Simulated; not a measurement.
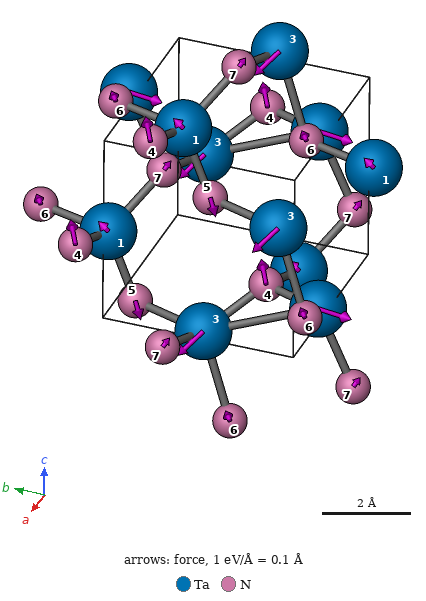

Starting geometry of crystalline Ta$_{3}$N$_{4}$ (a generated structure, set up in P1) (coarse preliminary run) with the computed forces as purple arrows. The picture is a ball-and-stick view of the cell of the calculation, seen from a free direction.

Method: DFT PBE, scalar-relativistic, plane waves, PAW.

Input
```yaml
crystal:
  lattice:
    - [4.7418121038, -0.0351870417, -0.0448489554]
    - [-0.0351870417, 4.6919857168, -0.0182735916]
    - [-0.0448489554, -0.0182735916, 4.7216216269]
  atoms:
    - { symbol: Ta, position: [0.0003998489, 0.9738529312, 0.4953461788] }
    - { symbol: Ta, position: [0.5497459535, 1.0463236002, 0.002924425] }
    - { symbol: Ta, position: [-0.0346834563, 0.4849681028, 0.0198934538] }
    - { symbol: "N", position: [0.7730164962, 0.2335217747, 0.2296653908] }
    - { symbol: "N", position: [0.2111017137, 0.7478251094, 0.2767740517] }
    - { symbol: "N", position: [0.2253453936, 0.2412819167, 0.7200675969] }
    - { symbol: "N", position: [0.7750740503, 0.7722265651, 0.755328903] }
basis:
  ecutwfc: 420
kpoints:
  mp_grid: { grid: [6, 6, 6] }
hamiltonian:
  xc: pbe
scf:
  occupations: { method: gaussian, width: 0.2 }
  lower_state_search: "off"
output:
  forces: true
  stress: true
  eigenvalues: true
relax:
  adjacent_minimum: "off"
  f_tol: 0.025
  max_steps: 60
  cell: { stress_tol: 0.25 }
```

Command:
```bash
dft run input.yaml --threads 1 --pin off --max-ram 2048MiB --backend cpu --events-out ev --progress --plain --runs-dir out
```

### What follows when this structure is relaxed?

It isn't relaxed: the largest force vector, on Ta2, is 10.21 eV/Å. The final displacements follow the starting forces only in part (cosine between the two patterns 0.79). The atom that moves furthest relative to the cell is Ta2 (0.32 Å along [−1 −1 0]). By element the largest moves are Ta 0.32 Å, N 0.22 Å. Cell: a 4.742 → 4.690 Å (−1.1 %), b 4.692 → 4.690 Å (−0.1 %), c 4.722 → 4.690 Å (−0.7 %), α 90.4° → 90.0°, β 91.1° → 90.0°, γ 90.9° → 90.0°. Volume −1.8 %. Near-neighbour distances that change, for instance: Ta2–N5 2.500 → 2.010 Å, Ta2–Ta3 2.828 → 3.317 Å, Ta2–Ta3 (another image) 3.797 → 3.316 Å, Ta2–N4 1.719 → 2.010 Å. New near contacts form: Ta2–N5 (2.50 → 2.01 Å). Bond angles that change, for instance: N4–Ta2–N6 124.9° → 111.3°, N4–Ta3–N7 123.4° → 111.3°, N6–Ta3–N7 101.6° → 111.3°. The space group (tolerance 0.01 Å) goes from P1 (No. 1) to P-43m (No. 215). The energy falls by 3.240 eV per cell of the calculation in 5 accepted moves (7 points after the start). Largest force component: 7.3 eV/Å at the start, 0.0024 eV/Å at the end. The pressure goes from 15.29 to 0.00 GPa. At 2 points the geometry stayed and the basis and grid were re-selected for the new cell (energy shift of 3.6 meV per cell of the calculation at most each time).

Timing: the PBE cell relaxation behind this (7 atoms in its input) took 2.6 min of wall time on one thread of Intel Xeon 6975P-C (Granite Rapids), with a peak memory of 0.66 GiB. The host was shared, so the time is rough. The program was a development build.
